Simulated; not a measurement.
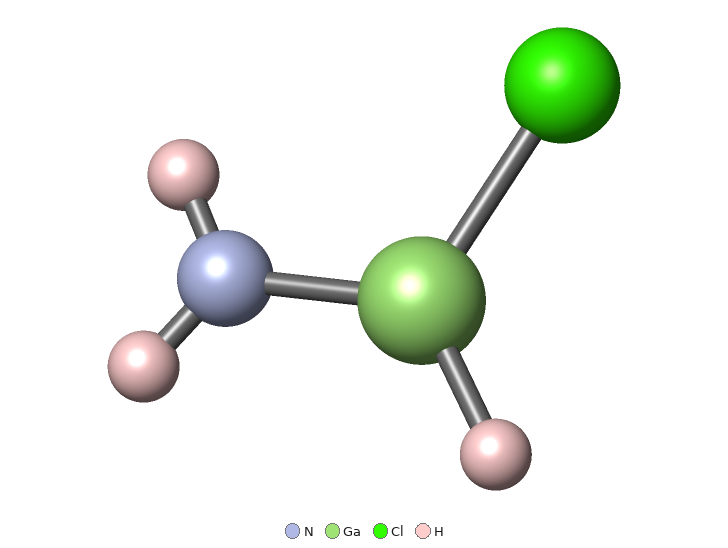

Geometry: relaxed with PBE0-D4/def2-TZVP with one coordinate held away from its value at the minimum. Method: RHF-CCSD(T), frozen core with filled d shells/def2-TZVPP.

### Give the T1 diagnostic at this level.

0.010.

Run time: the run behind this (6 atoms in its input) took 13 s of wall time on 2 threads (processor not recorded). The program was a development build.
